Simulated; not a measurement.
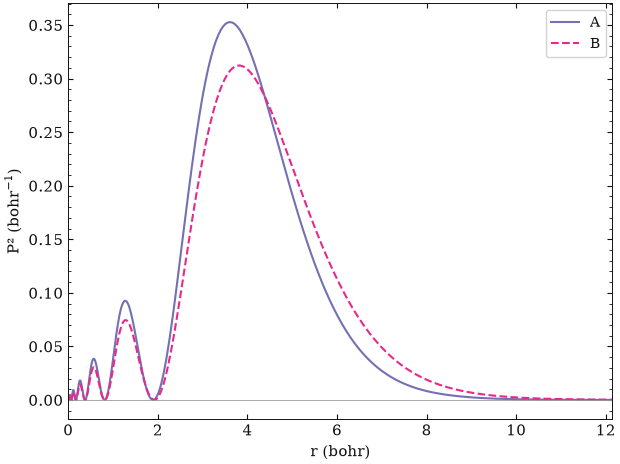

A free Ac atom was computed in two configurations: [Rn] 5f1 7s2 (high spin); [Rn] 7s2 7f1 (high spin). All numbers are computed, not measured: scalar-relativistic Kohn-Sham, r2SCAN, spin-polarised, spherical densities, finite nucleus (the in-house radial solver).

The plot shows P² of the 7s up orbital in both runs (large components where relativistic).

> Which curve belongs to which run?

A is [Rn] 7s2 7f1 (high spin) (⟨r⟩ = 4.00 bohr, eigenvalue −8.10 eV); B is [Rn] 5f1 7s2 (high spin) (⟨r⟩ = 4.34 bohr, eigenvalue −4.96 eV). The orbital is smaller where the other electrons screen the nucleus less.

Timing: of two timed runs behind this, the shorter needed 0.33 s of wall time and the longer 2.7 s, on one thread (processor not recorded).
